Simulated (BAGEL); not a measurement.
# ROHF/def2-SVPD (density fitting with qzvpp-jkfit) run of ClH2SSi (SMILES S[SiH]Cl)

What is the vertical doublet–quartet gap of ClH2SSi at ROHF/def2-SVPD (density fitting with qzvpp-jkfit)? 

The results are computed with BAGEL 1.2.2.

### Step 1. The molecule

The species is ClH2SSi (5 atoms), typed as a doublet with charge 0. SMILES: `S[SiH]Cl`. Geometry: relaxed at PBE0-D4/def2-TZVP.

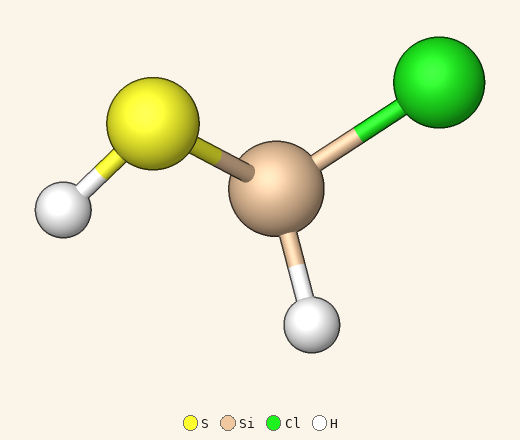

The structure, seen from a chosen angle (sulfur yellow, silicon light orange, chlorine green, hydrogen white).

### Step 2. The energy at ROHF/def2-SVPD (density fitting with qzvpp-jkfit)

Contents of input.json:

```json
{ "bagel" : [

{
  "title" : "molecule",
  "basis" : "def2-svpd.json",
  "df_basis" : "qzvpp-jkfit",
  "angstrom" : true,
  "geometry" : [
    { "atom" : "S", "xyz" : [      -1.489500,       0.144700,      -0.110400 ] },
    { "atom" : "Si", "xyz" : [       0.633500,       0.085900,      -0.296400 ] },
    { "atom" : "Cl", "xyz" : [       1.324100,       1.826800,       0.545500 ] },
    { "atom" : "H", "xyz" : [      -1.633000,      -1.077000,      -0.655900 ] },
    { "atom" : "H", "xyz" : [       1.214800,      -1.053900,       0.475800 ] }
  ]
},

{ "title" : "rohf", "nopen" : 1 },

{ "title" : "print", "file" : "orbitals.molden", "orbitals" : true }

]}
```

The basis set def2-SVPD is read from a file made from the Basis Set Exchange's data (not shown).

On the command line:

```sh
BAGEL_NUM_THREADS=1 BAGEL input.json > input.out
```

What it wrote:

```text
* using 1 threads per process

  ===============================================================
  ===============================================================

  *** Geometry ***

  { "atom" : "S", "xyz" : [     -2.814747,      0.273443,     -0.208626 ] },
  { "atom" : "Si", "xyz" : [      1.197142,      0.162327,     -0.560115 ] },
  { "atom" : "Cl", "xyz" : [      2.502186,      3.452152,      1.030846 ] },
  { "atom" : "H", "xyz" : [     -3.085923,     -2.035235,     -1.239471 ] },
  { "atom" : "H", "xyz" : [      2.295639,     -1.991582,      0.899132 ] },

  Number of auxiliary basis functions:      420

  Since a DF basis is specified, we compute 2- and 3-index integrals:
    o Being stored without compression. Storage requirement is 0.030 GB

  Number of basis functions:       94
  Number of electrons      :       49

    * METHOD: MOLECULE                             0.17

  *** Open-shell HF ***

  === Nuclear Repulsion ===
   182.3036213202

      * DIIS with orbital gradients will be used.

  === ROHF iteration (def2-svpd.json) ===
      0      -1146.71691906          0.01967838           0.14
      1      -1146.79556131          0.01008708           0.13
      2      -1146.81246645          0.00453436           0.13
      3      -1146.81700738          0.00129520           0.13
      4      -1146.81792958          0.00035993           0.13
      5      -1146.81815309          0.00013154           0.13
      6      -1146.81819449          0.00002996           0.13
      7      -1146.81820933          0.00001086           0.13
      8      -1146.81821147          0.00000325           0.13
      9      -1146.81821220          0.00000091           0.14
     10      -1146.81821225          0.00000038           0.13
     11      -1146.81821226          0.00000016           0.13
     12      -1146.81821226          0.00000006           0.13
     13      -1146.81821226          0.00000003           0.13
     14      -1146.81821226          0.00000001           0.13
     15      -1146.81821227          0.00000000           0.13
    * SCF iteration converged.

    * S^2 (ROHF) is 0.7500

    * Permanent dipole moment:
           (   -0.016070,     0.754031,     0.340003) a.u.

    * METHOD: ROHF                                 2.27

    * METHOD: PRINT                                0.02

  ===============================================================
```

Wall time 2.6 s (1 thread of Arm Neoverse V1, shared host).

### Step 3. The quartet, same level

Contents of job.json:

```json
{ "bagel" : [

{
  "title" : "molecule",
  "basis" : "def2-svpd.json",
  "df_basis" : "qzvpp-jkfit",
  "angstrom" : "true",
  "geometry" : [
    { "atom" : "S", "xyz" : [      -1.489500,       0.144700,      -0.110400 ] },
    { "atom" : "Si", "xyz" : [       0.633500,       0.085900,      -0.296400 ] },
    { "atom" : "Cl", "xyz" : [       1.324100,       1.826800,       0.545500 ] },
    { "atom" : "H", "xyz" : [      -1.633000,      -1.077000,      -0.655900 ] },
    { "atom" : "H", "xyz" : [       1.214800,      -1.053900,       0.475800 ] }
  ]
},

{
  "title" : "rohf",
  "nopen" : 3
},

{
  "title" : "print",
  "file" : "orbitals.molden",
  "orbitals" : "true"
}

]}
```

The basis set def2-SVPD is read from a file made from the Basis Set Exchange's data (not shown).

On the command line:

```sh
BAGEL_NUM_THREADS=1 BAGEL job.json > job.out
```

What it wrote:

```text
* using 1 threads per process

  ===============================================================
  ===============================================================

  *** Geometry ***

  { "atom" : "S", "xyz" : [     -2.814747,      0.273443,     -0.208626 ] },
  { "atom" : "Si", "xyz" : [      1.197142,      0.162327,     -0.560115 ] },
  { "atom" : "Cl", "xyz" : [      2.502186,      3.452152,      1.030846 ] },
  { "atom" : "H", "xyz" : [     -3.085923,     -2.035235,     -1.239471 ] },
  { "atom" : "H", "xyz" : [      2.295639,     -1.991582,      0.899132 ] },

  Number of auxiliary basis functions:      420

  Since a DF basis is specified, we compute 2- and 3-index integrals:
    o Being stored without compression. Storage requirement is 0.030 GB

  Number of basis functions:       94
  Number of electrons      :       49

    * METHOD: MOLECULE                             0.17

  *** Open-shell HF ***

  === Nuclear Repulsion ===
   182.3036213202

      * DIIS with orbital gradients will be used.

  === ROHF iteration (def2-svpd.json) ===
      0      -1146.46243585          0.01949987           0.14
      1      -1146.55484189          0.01034064           0.14
      2      -1146.58251701          0.00522866           0.14
      3      -1146.59132899          0.00215835           0.14
      4      -1146.59766700          0.00119254           0.14
      5      -1146.60061904          0.00075720           0.13
      6      -1146.60247156          0.00041712           0.14
      7      -1146.60306444          0.00026460           0.14
      8      -1146.60337382          0.00013765           0.14
      9      -1146.60343618          0.00009530           0.14
     10      -1146.60346034          0.00006150           0.14
     11      -1146.60347346          0.00004473           0.14
     12      -1146.60348085          0.00003067           0.14
     13      -1146.60348490          0.00002156           0.15
     14      -1146.60348612          0.00001505           0.14
     15      -1146.60348696          0.00001010           0.14
     16      -1146.60348731          0.00000540           0.13
     17      -1146.60348680          0.00000298           0.14
     18      -1146.60348596          0.00000167           0.14
     19      -1146.60348598          0.00000112           0.15
     20      -1146.60348588          0.00000075           0.14
     21      -1146.60348590          0.00000049           0.14
     22      -1146.60348587          0.00000035           0.14
     23      -1146.60348587          0.00000025           0.14
     24      -1146.60348587          0.00000015           0.14
     25      -1146.60348584          0.00000011           0.14
     26      -1146.60348583          0.00000007           0.14
     27      -1146.60348583          0.00000004           0.14
     28      -1146.60348583          0.00000003           0.14
     29      -1146.60348583          0.00000002           0.14
     30      -1146.60348583          0.00000001           0.14
     31      -1146.60348583          0.00000001           0.14
    * SCF iteration converged.

    * S^2 (ROHF) is 3.7500

    * Permanent dipole moment:
           (   -0.397978,    -0.344369,    -0.127270) a.u.

    * METHOD: ROHF                                 4.66

    * METHOD: PRINT                                0.02

  ===============================================================
```

It took 5.1 s on 1 thread of Arm Neoverse V1, shared host.

### Step 4. Outcome

At ROHF/def2-SVPD (density fitting with qzvpp-jkfit):

```
                                        quantity           value
                           doublet: total energy  -1146.81821 Eh
                          doublet: dipole moment          2.10 D
                                   doublet: ⟨S²⟩           0.750
                           quartet: total energy  -1146.60349 Eh
                          quartet: dipole moment          1.38 D
                                   quartet: ⟨S²⟩           3.750
vertical energy of the quartet above the doublet        5.843 eV
```

**Reading.** At this shape the quartet lies 5.84 eV (564 kJ/mol) above the doublet.
